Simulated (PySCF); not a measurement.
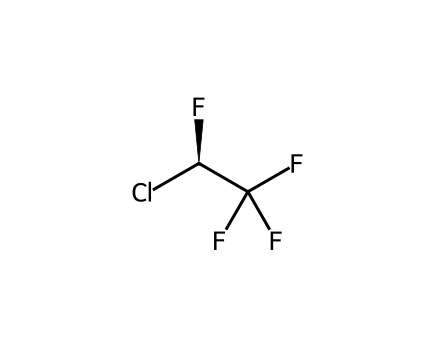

Structural formula above. The geometry was computed by an optimisation with PBE0-D3(BJ)/def2-SVP. No frequency run is at hand to confirm it as a minimum.

Describe the 3D structure.

Formula C2HClF4. Its SMILES string is `F[C@H](Cl)C(F)(F)F`. It has no ring. Among its groups: C–F bond, C–Cl bond. The point group is C1. Coordination: 2 C tetrahedral.

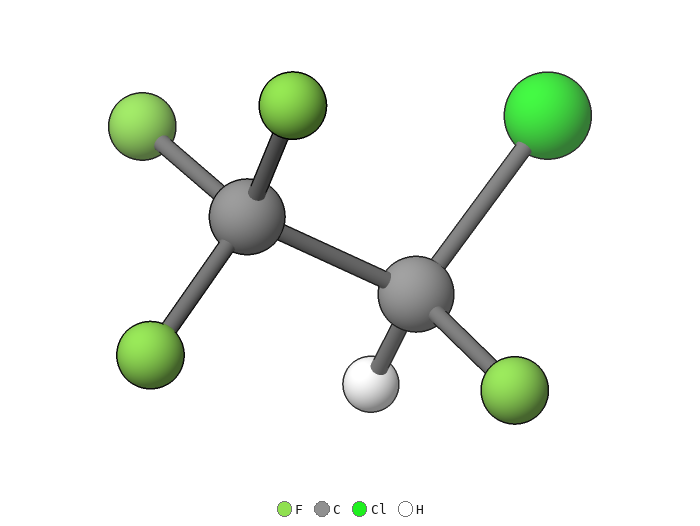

The PBE0-D3(BJ)/def2-SVP geometry optimisation behind this (8 atoms in its input) took 31 s of wall time on one thread (processor not recorded).
